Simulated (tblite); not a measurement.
**C4H7BCl3Ga: geometry relaxation (part 3 of 3)**

C4H7BCl3Ga; GFN2-xTB geometry optimisation, gas phase (tblite 0.8.0). It belongs to a series of runs on one base structure; here: H on C replaced by CH2Cl.

Geometry of the input (Å):
```
C  0.2392  3.0849  0.6784
C  0.0557  1.9555  0.3066
Ga -0.1851  0.1141  -0.2692
C  1.4318  -0.8490  -0.8170
C  2.0491  -1.4961  0.4232
Cl 0.8945  -2.6286  1.1547
Cl -1.7682  -0.9943  0.7314
B  -2.9766  0.1539  -0.1075
Cl -1.9054  -0.0668  -1.6302
H  0.3806  4.1047  0.9974
H  1.2632  -1.5786  -1.6452
H  2.1742  -0.1309  -1.2017
H  2.2908  -0.6966  1.1876
H  3.0026  -1.9816  0.1044
H  -2.8722  1.2733  0.2731
H  -4.0818  -0.2549  -0.1973
```

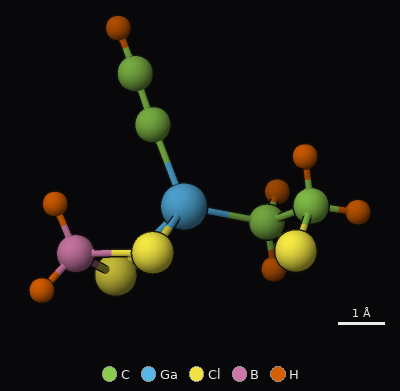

*The input geometry (ball-and-stick view, seen at a tilt). Sticks mark near contacts.*

### Key numbers

```json
{"quantity": "outcome", "value": "converged"}
{"quantity": "total energy", "value": "−769.4791 eV"}
{"quantity": "wall time", "value": "2.8 s"}
{"quantity": "peak memory", "value": "0.18 GiB"}
```

Hardware used: one thread of Arm Neoverse N1. The host was shared with other jobs.
